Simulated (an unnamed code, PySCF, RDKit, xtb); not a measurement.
# AlSnSiH5ClF: a search for the lowest isomer

Task: start from the formula AlSnSiH5ClF, draw up candidate structures, narrow them down in stages, and characterise the one that lies lowest at 298.15 K.

Plan: many cheap relaxations first (GFN2-xTB), then density-functional screening, relaxation at PBE-D3(BJ)/def2-SVP, vibrations and a final energy. The numbers are computed, not measured.

6 further runs of the same task are left out: 6 set aside as unsound or not needed.

**1. Candidates**

All bonding patterns within simple valence rules are listed by program: one Lewis structure each, at most two rings and one unusual centre or charged pair. O–O, O–halogen and N–halogen bonds and N–N–N chains are not drawn. That gives 60 candidates.

c028 F[Si@H]([SnH3])[AlH][Cl]; c029 [F][Al@H-]([Cl])[SiH+][SnH3]; c060 [F][AlH][Si@H](Cl)[SnH3]; c076 [F][Sn@H]([AlH2])[SiH2]Cl; c097 [F][SnH2][Al@H-]([SiH2+])[Cl]; c107 [F][Al@-]([SiH2+])([Cl])[SnH3]; c115 [F][Al]([Cl])[SiH2][SnH3]; c130 F[SiH+][Al@H-]([Cl])[SnH3]; c146 [F][Sn@H]([SiH3])[AlH][Cl]; c165 [F][Sn@H]([Cl])[SiH2][AlH2]; c173 [F][Al@H-]([SnH3])[SiH+]Cl; c191 F[SiH2][Sn@H]([AlH2])[Cl]; c269 F[Si@H](Cl)[AlH][SnH3]; c282 [F][AlH2-][SiH+][SnH2][Cl]; c283 [F][Sn+]([SiH3])[AlH2-][Cl]; c307 [F][Al]([Cl])[SnH2][SiH3]; c330 F[SiH2][Al@H-]([Cl])[SnH2+]; c362 F[SiH2][Sn+]([AlH3-])[Cl]; c375 [F][SnH2][AlH][SiH2]Cl; c402 [F][Sn@H]([Cl])[SiH+][AlH3-]; c404 F[SiH2][SnH2][AlH][Cl]; c416 F[SiH2][AlH2-][SnH+][Cl]; c432 [F][AlH][SiH2][SnH2][Cl]; c434 F[Si+](Cl)[AlH2-][SnH3]; c451 F[SiH2][AlH][SnH2][Cl]; c477 F[SiH2][Al]([Cl])[SnH3]; c483 F[Si@H](Cl)[AlH2-][SnH2+]; c484 [F][AlH][SnH2][SiH2]Cl; c490 [F][Al@H-]([SnH2+])[SiH2]Cl; c514 [F][AlH2-][SnH+][SiH2]Cl; c517 [F][Al@H-]([Cl])[SnH+][SiH3]; c538 F[SiH2][SnH+][AlH2-][Cl]; c540 [F][AlH][Sn@H]([SiH3])[Cl]; c560 [F][SnH2][SiH+][AlH2-][Cl]; c595 [F][SnH2][AlH2-][SiH+]Cl; c598 [F][Al@-]([SiH3])([Cl])[SnH2+]; c599 F[Si+]([AlH3-])[SnH2][Cl]; c625 [F][SnH2][SiH2][AlH][Cl]; c628 [F][Al@H-]([SiH2+])[SnH2][Cl]; c630 [F][SnH+][Al@H-]([SiH3])[Cl]; and 20 more.

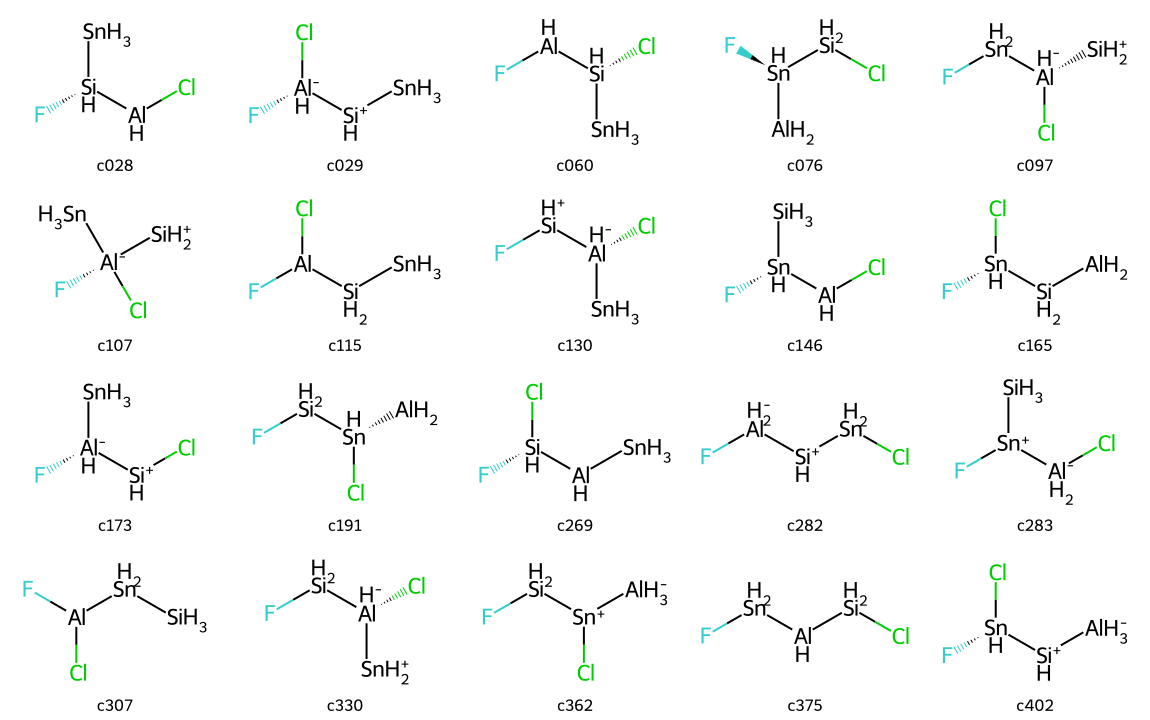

Structural formulas of the candidates (the first 20).

Candidates are built by distance geometry, with a force field where one applies, in up to four conformers (letters a to d). 10 starts with atoms placed at random are added, to find patterns that the rules miss.

**2. Cheap relaxation of all starts**

All 123 starts are relaxed the same way. One of them, c455 (atoms placed at random), in full:

start.xyz reads:

```xyz
10
c455
Al    -1.428780     0.048930    -1.824970
Cl     1.192090    -0.045410     0.893970
F     -1.087940     1.516720    -0.414870
Si    -0.838210     1.592000     1.366970
Sn     0.719850     1.549800    -0.687960
H     -1.647040    -0.336660    -0.212260
H      1.118640    -1.546550     1.300950
H      0.629880     0.746040     2.208510
H     -0.175640    -0.905080     0.659460
H     -0.553730    -1.088650    -2.008030
```

The run is started by

```sh
$ xtb start.xyz --gfn 2 --opt
```

The program printed, shortened:

```text
* xtb version 6.7.1
[...]
          :  # basis functions                  49          :
[...]
          :  # electrons                        30          :
[...]
          :  Hamiltonian                  GFN2-xTB          :
[...]
          :  net charge                          0          :
          :  unpaired electrons                  0          :
[...]
   *** convergence criteria satisfied after 26 iterations ***
[...]
   *** GEOMETRY OPTIMIZATION CONVERGED AFTER 48 ITERATIONS ***
[...]
   *** convergence criteria satisfied after 3 iterations ***
[...]
         ::                     SUMMARY                     ::
         :::::::::::::::::::::::::::::::::::::::::::::::::::::
         :: total energy             -16.837778637831 Eh    ::
         :: gradient norm              0.000411065530 Eh/a0 ::
         :: HOMO-LUMO gap              1.228638522584 eV    ::
         ::.................................................::
         :: SCC energy               -16.874487635291 Eh    ::
         :: -> isotropic ES            0.056135810258 Eh    ::
         :: -> anisotropic ES         -0.032047876286 Eh    ::
         :: -> anisotropic XC         -0.023263079315 Eh    ::
         :: -> dispersion             -0.012253902709 Eh    ::
         :: repulsion energy           0.036708997460 Eh    ::
         :: add. restraining           0.000000000000 Eh    ::
         :: total charge               0.000000000000 e     ::
         :::::::::::::::::::::::::::::::::::::::::::::::::::::
[...]
        15        2.0000           -0.3278737              -8.9219 (HOMO)
        16                         -0.2827221              -7.6933 (LUMO)
[...]
          | TOTAL ENERGY              -16.837778637831 Eh   |
          | GRADIENT NORM               0.000411065530 Eh/α |
          | HOMO-LUMO GAP               1.228638522584 eV   |
           -------------------------------------------------
[...]
```

**3. The minima found**

123 of the 123 relaxations converged; 17 ended on a minimum already found. 106 distinct structures remain, the lowest 22 here:

| label | start | SMILES after | spin | energy (kcal/mol) | note |
| --- | --- | --- | --- | --- | --- |
| c191b | drawn | [F][AlH2][Cl][SnH][SiH2] ‡ | singlet | 0.0 | bonds changed |
| c540a | drawn | [F][AlH2]1[Cl][Sn]1[SiH3] ‡ | singlet | 1.1 | bonds changed |
| c490a | drawn | [F][AlH]1[SiH2][H][SnH][Cl]1 ‡ | singlet | 9.5 | bonds changed |
| c076a | drawn | [F][AlH3]([SiH2])[Sn][Cl] ‡ | singlet | 10.3 | bonds changed |
| c511 | random | [F][AlH3]([SiH2])[Sn][Cl] ‡ | singlet | 10.6 |  |
| c663b | drawn | [F][AlH2][Cl][SiH2][SnH] ‡ | singlet | 12.1 | bonds changed |
| c165a | drawn | [F][AlH2][Cl][SnH][SiH2] ‡ | singlet | 13.4 | bonds changed |
| c644b | drawn | [F][AlH]([SiH3])[Cl][SnH] ‡ | singlet | 14.6 | bonds changed |
| c938b | drawn | [F][AlH]([SiH3])[Cl][SnH] ‡ | singlet | 15.5 | bonds changed |
| c938a | drawn | [F][AlH]([SiH3])[Cl][SnH] ‡ | singlet | 15.6 | bonds changed |
| c517b | drawn | [F][AlH]1[Cl][SnH]1[SiH3] ‡ | singlet | 16.2 | bonds changed |
| c935a | drawn | [F][AlH2][Sn]([SiH3])[Cl] ‡ | singlet | 19.5 |  |
| c146b | drawn | [F][AlH]([Cl])[SnH][SiH3] ‡ | singlet | 19.6 | bonds changed |
| c146a | drawn | [F][AlH]([Cl])[SnH][SiH3] ‡ | singlet | 19.6 | bonds changed |
| c517a | drawn | [F][AlH]([Cl])[SnH][SiH3] ‡ | singlet | 19.7 |  |
| c362b | drawn | [F][SiH2][Sn]1[AlH3][Cl]1 ‡ | singlet | 19.8 | bonds changed |
| c191a | drawn | [F][SiH2][Sn]1[AlH3][Cl]1 ‡ | singlet | 19.9 | bonds changed |
| c432b | drawn | [F][AlH]1[SiH2][SnH2][Cl]1 ‡ | singlet | 20.3 | bonds changed |
| c625a | drawn | [F][AlH]1[SiH2][SnH2][Cl]1 ‡ | singlet | 20.3 | bonds changed |
| c935b | drawn | [F][AlH2][Sn]([SiH3])[Cl] ‡ | singlet | 20.6 |  |
| c375a | drawn | [F][AlH2]1([SnH])[SiH2][Cl]1 ‡ | singlet | 21.5 | bonds changed |
| c869a | drawn | [F][AlH]1[H][Sn]([SiH2][Cl])[H]1 ‡ | singlet | 21.7 | bonds changed |

‡ marks the bonded skeleton alone, with all bonds drawn single: no Lewis structure was assigned that passes a check against the bond lengths.

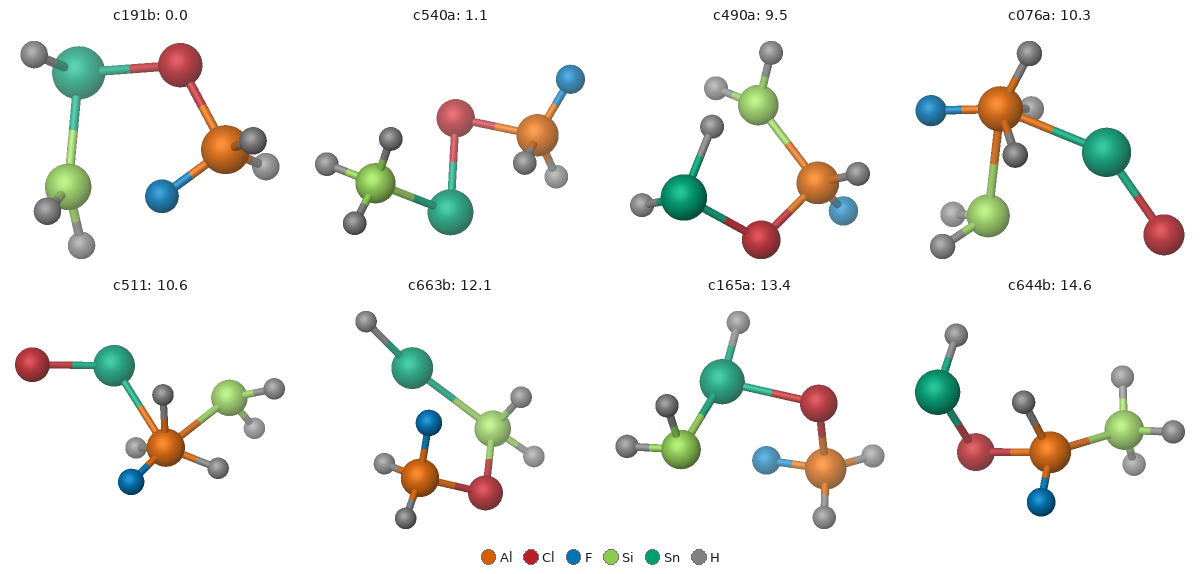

The 8 lowest minima that did not fall apart, with their GFN2-xTB energies in kcal/mol.

**4. Screening with a density functional**

A choice of the minima (the low ones first, few conformers of a pattern, up to a cap) and the lowest that fell apart get a single point at r2SCAN-D4/def2-SVP on the tight-binding geometry, and one at HF/STO-3G for comparison. The lowest singlets are also tried as triplets at the same geometry (label ending in t). Within 40 kcal/mol but not screened, among others: c938a, c517a, c625a, c935b, c375a, c869a, c644a, c375b, c300, c956a and 37 more. The first, c191b:

input.yaml reads:

```yaml
crystal:
  periodic: [false, false, false]
  atoms:
    - symbol: Al
      position_ang: [2.221462, -0.678476, 0.528100]
    - symbol: Cl
      position_ang: [0.604816, 0.674862, 0.064198]
    - symbol: F
      position_ang: [1.295899, -2.132631, 0.606187]
    - symbol: Si
      position_ang: [-0.732564, -2.702003, -0.104581]
    - symbol: Sn
      position_ang: [-1.470030, -0.315533, -1.050566]
    - symbol: H
      position_ang: [-0.032690, -3.808418, -0.789078]
    - symbol: H
      position_ang: [-0.893349, -3.328517, 1.219421]
    - symbol: H
      position_ang: [-2.443666, -0.256505, 0.487846]
    - symbol: H
      position_ang: [3.112939, -0.736946, -0.737636]
    - symbol: H
      position_ang: [2.786188, -0.244654, 1.895200]
basis:
  gaussian:
    orbitals: def2-SVP
scf:
  lower_state_search: off
hamiltonian:
  xc: r2scan
  dispersion: d4
output: {orbitals: {seedname: orbitals}}
```

The run is started by

```sh
$ dft run input.yaml --threads 2 --pin off --max-ram 4350MiB --events-out events.jsonl --progress --plain --runs-dir runs
```

The program printed, shortened:

```text
Warning: RAYON_NUM_THREADS=2 ignored (pool sized by the plan → 2); use --threads N
Functional definition: r2SCAN
  name "r2SCAN"
[...]
1313 factors; their error is unknown
[...]
mean field -35617.39033039 eV, -1308.9149523076 hartree, gradient 2.9e-6 eV, S^2 0.000000; 0 other end points of the search recorded, 0 dependent functions left out
reference -35617.39034415 eV, -1308.9149528132 hartree; 40, 40 occupied and 79, 79 virtual orbitals, 1313 factors
Total energy: -35617.46930409 eV, -1308.9178545375 hartree
Checks for a lower state left out: stability, starts, cluster_reference, orbital_swaps, neighbouring_geometries, increment
```

Wall time 1.8 s (2 threads of Intel Xeon 6975P-C (Granite Rapids), shared host).

Relative energies in kcal/mol, each column from its lowest structure that stays in one piece:

| label | SMILES | spin | GFN2-xTB | HF/STO-3G | r2SCAN-D4/def2-SVP |
| --- | --- | --- | --- | --- | --- |
| c644b | [F][AlH]([SiH3])[Cl][SnH] ‡ | singlet | 14.6 | 13.6 | 0.0 |
| c517b | [F][AlH]1[Cl][SnH]1[SiH3] ‡ | singlet | 16.2 | 0.0 | 5.6 |
| c540a | [F][AlH2]1[Cl][Sn]1[SiH3] ‡ | singlet | 1.1 | 21.3 | 6.3 |
| c146a | [F][AlH]([Cl])[SnH][SiH3] ‡ | singlet | 19.6 | 6.0 | 12.1 |
| c146b | [F][AlH]([Cl])[SnH][SiH3] ‡ | singlet | 19.6 | 7.4 | 12.8 |
| c490a | [F][AlH]1[SiH2][H][SnH][Cl]1 ‡ | singlet | 9.5 | 34.8 | 17.4 |
| c432b | [F][AlH]1[SiH2][SnH2][Cl]1 ‡ | singlet | 20.3 | 6.4 | 17.8 |
| c935a | [F][AlH2][Sn]([SiH3])[Cl] ‡ | singlet | 19.5 | 17.4 | 18.6 |
| c938b | [F][AlH]([SiH3])[Cl][SnH] ‡ | singlet | 15.5 | 51.1 | 22.5 |
| c362b | [F][SiH2][Sn]1[AlH3][Cl]1 ‡ | singlet | 19.8 | 38.8 | 24.3 |
| c191b | [F][AlH2][Cl][SnH][SiH2] ‡ | singlet | 0.0 | 17.3 | 24.8 |
| c191a | [F][SiH2][Sn]1[AlH3][Cl]1 ‡ | singlet | 19.9 | 40.3 | 25.1 |
| c540at | [F][AlH2]1[Cl][Sn]1[SiH3] ‡ | triplet | – | – | 50.0 |
| c585 | [F][AlH]([Cl])[SiH][SnH].[H][H] ‡ | singlet | 42.9 | 95.6 | 51.9 |
| c517bt | [F][AlH]1[Cl][SnH]1[SiH3] ‡ | triplet | – | – | 55.5 |
| c165a | [F][AlH2][Cl][SnH][SiH2] ‡ | singlet | 13.4 | 91.7 | 57.9 |
| c511 | [F][AlH3]([SiH2])[Sn][Cl] ‡ | singlet | 10.6 | 140.6 | 60.4 |
| c644bt | [F][AlH]([SiH3])[Cl][SnH] ‡ | triplet | – | – | 64.5 |
| c663b | [F][AlH2][Cl][SiH2][SnH] ‡ | singlet | 12.1 | 155.9 | 80.2 |
| c076a | [F][AlH3]([SiH2])[Sn][Cl] ‡ | singlet | 10.3 | 184.6 | 87.2 |

‡ marks the bonded skeleton alone, with all bonds drawn single: no Lewis structure was assigned that passes a check against the bond lengths.

Measured from c644b, GFN2-xTB misplaces c076a by 92 kcal/mol against r2SCAN-D4/def2-SVP, so minima dropped on its energies alone could hide the lowest isomer.

**5. A second chance for lost patterns**

Some ordinary bonding patterns rearranged or fell apart under GFN2-xTB. Their starts are relaxed at r2SCAN-D4/def2-SVP instead (label ending in r). The first, c076ar:

input.yaml reads:

```yaml
crystal:
  periodic: [false, false, false]
  atoms:
    - {symbol: Al, position_ang: [-1.734825, 2.116084, 0.114902]}
    - {symbol: Cl, position_ang: [-2.763768, -2.346732, 0.665438]}
    - {symbol: F, position_ang: [1.701219, 0.655827, 0.004559]}
    - {symbol: Si, position_ang: [-0.728992, -1.882538, 1.029399]}
    - {symbol: Sn, position_ang: [-0.091847, 0.106087, -0.414890]}
    - {symbol: H, position_ang: [-0.176477, -0.319549, -2.082225]}
    - {symbol: H, position_ang: [-2.960625, 1.851679, 1.158824]}
    - {symbol: H, position_ang: [-1.596171, 3.495443, -0.660039]}
    - {symbol: H, position_ang: [0.089305, -3.037807, 0.651528]}
    - {symbol: H, position_ang: [-0.520411, -1.527938, 2.434021]}
basis:
  gaussian:
    orbitals: def2-SVP
hamiltonian:
  xc: {name: r2SCAN}
  dispersion: d4
scf:
  lower_state_search: off
relax:
  f_tol: 0.01
output:
  orbitals: {seedname: orbitals}
```

The run is started by

```sh
$ dft run input.yaml --threads 2 --pin off --max-ram 4350MiB --events-out events.jsonl --progress --plain --runs-dir runs
```

The program printed, shortened:

```text
Warning: RAYON_NUM_THREADS=2 ignored (pool sized by the plan → 2); use --threads N
[...]
[... 2 set-up lines as earlier in the session ...]
[...]
1313 factors; their error is unknown
[...]
mean field -35616.36170583 eV, -1308.8771510521 hartree, gradient 2.7e-6 eV, S^2 0.000000; 0 other end points of the search recorded, 0 dependent functions left out
[...]
reference -35616.36172008 eV, -1308.8771515757 hartree; 40, 40 occupied and 79, 79 virtual orbitals, 1313 factors
[...]
Atom 6 at    -2.017643     2.457747     1.419159 Å, force    -0.002112    -0.003798     0.000981 eV/Å
Atom 7 at    -3.087007     1.662548    -1.056602 Å, force    -0.000625    -0.003539     0.005140 eV/Å
Atom 8 at    -1.145593    -3.008820     0.133827 Å, force    -0.001293     0.000257     0.001039 eV/Å
Atom 9 at    -0.303329    -2.063250     2.190549 Å, force    -0.000743    -0.000307     0.004193 eV/Å
Dipole moment:    -0.256830    -0.448960    -0.199711 e Å
Checks for a lower state left out: stability, starts, cluster_reference, orbital_swaps, neighbouring_geometries, increment
```

Wall time 1.9 min (2 threads of Intel Xeon 6975P-C (Granite Rapids), shared host).

Energies at r2SCAN-D4/def2-SVP after that relaxation, from the lowest structure of the screen (which was not relaxed at this level):

| label | SMILES | spin | energy (kcal/mol) |
| --- | --- | --- | --- |
| c076ar | [F][SnH]1[AlH2][Cl][SiH2]1 ‡ | singlet | 36.5 |
| c146ar | [F][Sn@H]([SiH3])[AlH][Cl] | singlet | 23.0 |
| c165ar | [F][SnH]1[SiH2][AlH2][Cl]1 ‡ | singlet | 29.9 |
| c191ar | [Cl][SnH]1[AlH2][F][SiH2]1 ‡ | singlet | 17.9 |
| c269ar | [F][SiH]1[Cl][AlH]1[SnH3] ‡ | singlet | 30.0 |

‡ marks the bonded skeleton alone, with all bonds drawn single: no Lewis structure was assigned that passes a check against the bond lengths.

(Continued in part 2 of 3.)
